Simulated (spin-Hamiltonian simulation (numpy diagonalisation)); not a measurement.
# Ag²⁺: a simulated EPR spectrum

The curve is the simulated first-derivative EPR signal of Ag²⁺ in a powder at 9.4 GHz. The parameters are chosen ones, not those of a real sample.

| parameter | value |
| --- | --- |
| electron spin S | 1/2 |
| g along x, y, z | 2.0165, 2.0501, 2.3545 |
| A(¹⁰⁹Ag) along x, y, z (MHz) | 52.5, 52.5, 89.7 |
| isotopes | natural |
| microwave frequency (GHz) | 9.4 |
| line width, peak to peak (mT) | 1.5 |

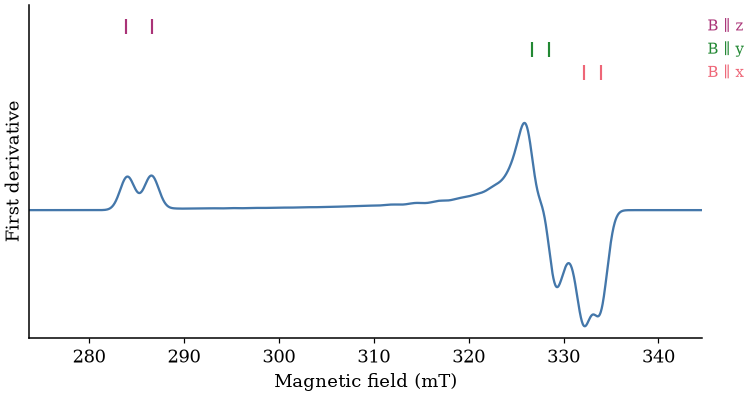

The marks above the curve show where single crystallites absorb with the field along the named axis, the nucleus included. The ¹⁰⁹Ag nucleus (spin 1/2) splits the signal into two. The widest comb belongs to crystallites whose z axis lies along the field: 283.9 to 286.6 mT in steps of 2.72 mT, which is |A| = 89.7 MHz at g = 2.354. Natural silver also holds ¹⁰⁷Ag, with the same spin and a 13 % smaller coupling. The signal is spread out because g depends on direction. It starts near 285.2 mT, where crystallites with the axis of largest g (2.3545) along the field absorb, and ends near 333.1 mT (g = 2.0165).
